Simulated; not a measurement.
CH7F2NSi2

Input

```
crystal:
  periodic: [false, false, false]
  atoms:
    - { symbol: "N", position_ang: [-1.7776, -0.5678, -1.5859] }
    - { symbol: C, position_ang: [-0.6708, 0.1979, -1.0524] }
    - { symbol: Si, position_ang: [0.0046, -0.5854, 0.4814] }
    - { symbol: F, position_ang: [-1.0948, -0.7623, 1.5389] }
    - { symbol: Si, position_ang: [1.7155, 0.7645, 1.2905] }
    - { symbol: F, position_ang: [1.1893, 2.2886, 1.5274] }
    - { symbol: H, position_ang: [-1.5543, -1.4877, -1.8092] }
    - { symbol: H, position_ang: [-2.5308, -0.5508, -0.9029] }
    - { symbol: H, position_ang: [-0.9743, 1.2455, -0.7946] }
    - { symbol: H, position_ang: [0.1066, 0.2541, -1.8033] }
    - { symbol: H, position_ang: [0.5464, -1.9462, 0.1872] }
    - { symbol: H, position_ang: [2.2688, 0.2688, 2.6165] }
    - { symbol: H, position_ang: [2.7919, 0.846, 0.3212] }
basis:
  gaussian: { orbitals: def2-SVP }
hamiltonian:
  xc: { name: BHLYP }
  dispersion: d4
relax:
  f_tol: 0.015
  max_steps: 40
output:
  orbitals: {}
```

Command:

```sh
dft run input.yaml --threads 2 --pin off --max-ram 3072MiB --backend cpu --events-out ev --progress --plain --runs-dir out
```

The fields are those of the run's last geometry, not of the input's.

All numbers below come from RKS BHLYP-D4/def2-SVP.

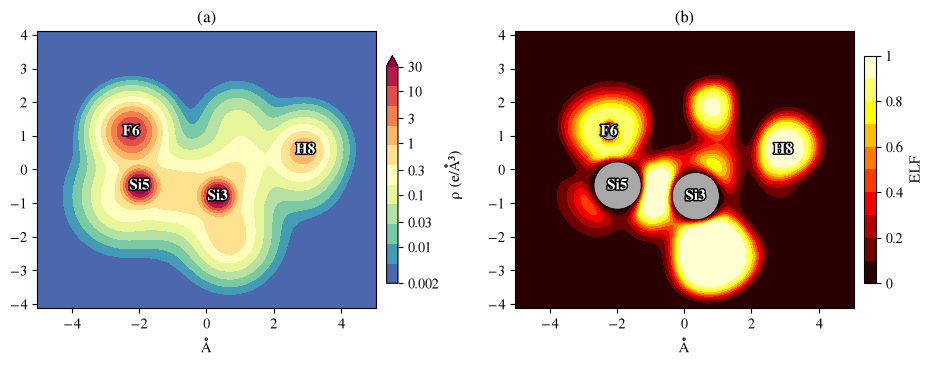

Figure 1. (a) electron density; (b) ELF on the plane of atoms Si3, Si5 and F6. Grey discs cover the atomic cores in the ELF map.

Q: Interpret the plot.

A: Atoms in the plane: Si, F and H.
Si–F (1.62 Å): ρ at the midpoint is about 1 e/Å³; the ELF peaks at about 0.85 in the valence shell of F, 0.6 Å from its nucleus, and is about 0.40 at the midpoint.
Si–Si (2.35 Å): the density is about 0.71 e/Å³ at the midpoint; the ELF peaks at about 1 between the atoms: a covalent bond.
The ELF also peaks beside F6, away from the bonds: lone-pair regions.

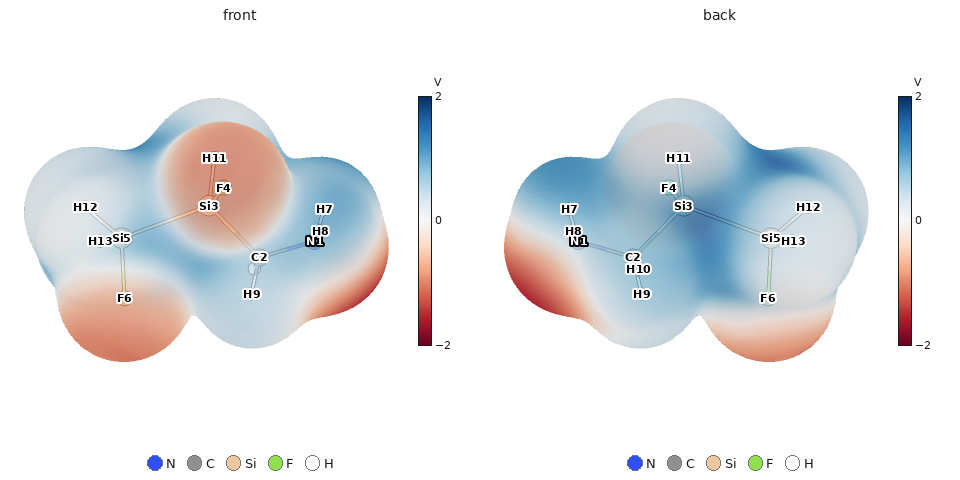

Figure 2. The electrostatic potential painted on the density surface at 0.001 e/bohr³, seen from the front and from behind; the colour scale runs from red (negative) to blue (positive).

Q: Where is the surface potential most negative and most positive?

A: The most negative region (about −1.5 V, or −35 kcal/mol for a unit charge) lies over N1, the most positive (about +1.5 V, or +35 kcal/mol for a unit charge) over Si3 and Si5. N1 is a likely acceptor of a hydrogen bond.

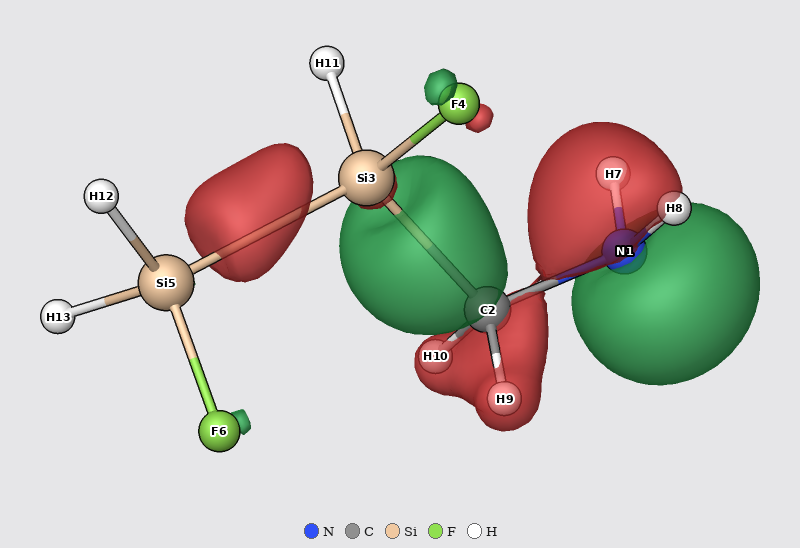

Figure 3. The HOMO at ±0.15 Å⁻³ᐟ² (green and red are the two phases), seen at a tilt.

Q: What is the character of this orbital?

A: By Hirshfeld shares it lies mainly on N1 (about 50 %), C2 (about 15 %) and Si3 (about 10 %). Its energy is −7.85 eV.

Timing: the BHLYP-D4/def2-SVP relaxation behind this (13 atoms in its input) took 64 s of wall time on 2 threads of Arm Neoverse V2, with a peak memory of 0.31 GiB. The host was shared, and the program was a development build.
